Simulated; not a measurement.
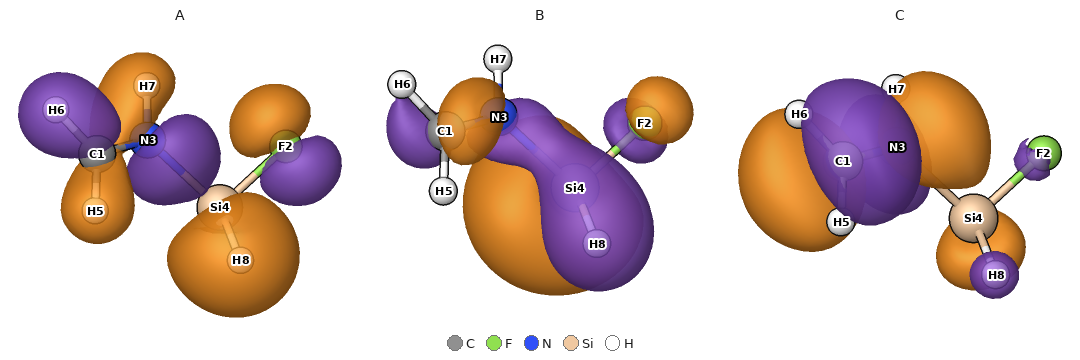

Figure. CH₄FNSi (SMILES C=[NH+][SiH]F) (charge +1, doublet). Three frontier orbitals at ±0.1 Å⁻³ᐟ² (orange and purple are the two phases), in no order.

Geometry: PBE0-D3(BJ)/pcseg-1.

All numbers below come from an electronic-structure code, isolated molecule in a Gaussian basis; Kohn-Sham density functional theory, functional PBE0.

```json
{"atom": "C", "x (Å)": "-0.4305", "y (Å)": "0.7558", "z (Å)": "-0.0747"}
{"atom": "F", "x (Å)": "1.7941", "y (Å)": "3.1062", "z (Å)": "2.0159"}
{"atom": "N", "x (Å)": "0.2824", "y (Å)": "1.2600", "z (Å)": "0.8605"}
{"atom": "Si", "x (Å)": "0.2708", "y (Å)": "3.0093", "z (Å)": "1.5206"}
{"atom": "H", "x (Å)": "-1.1138", "y (Å)": "1.3929", "z (Å)": "-0.6418"}
{"atom": "H", "x (Å)": "-0.3638", "y (Å)": "-0.3075", "z (Å)": "-0.3158"}
{"atom": "H", "x (Å)": "0.9092", "y (Å)": "0.6108", "z (Å)": "1.3517"}
{"atom": "H", "x (Å)": "-0.0393", "y (Å)": "3.8464", "z (Å)": "0.3317"}
```

Order the three orbitals by energy and name them. All are α orbitals.

Answer. A is the HOMO−1 (α) (−16.37 eV). Its weight (Hirshfeld) is mainly on Si4 (about 20 %), F2 (about 20 %), N3 (about 20 %), H8 (about 20 %) and C1 (about 10 %). B is the HOMO (α) (−12.39 eV). Its weight (Hirshfeld) is mainly on Si4 (about 70 %), H8 (about 10 %) and F2 (about 10 %). C is the LUMO (α) (−8.05 eV). By Hirshfeld shares it lies mainly on C1 (about 45 %), N3 (about 25 %) and Si4 (about 10 %); π-antibonding (π*) across C1–N3.

What is the gap between the highest occupied and lowest empty α orbitals?

Answer. 4.34 eV between the orbital energies.

The run behind this (8 atoms in its input) took 3.6 s on 2 threads of Intel Xeon 6975P-C (Granite Rapids). Launch command: `dft run input.yaml --threads 2 --pin off --max-ram 4350MiB --events-out events.jsonl --progress --plain --runs-dir runs`. The host was shared, and the program was a development build.
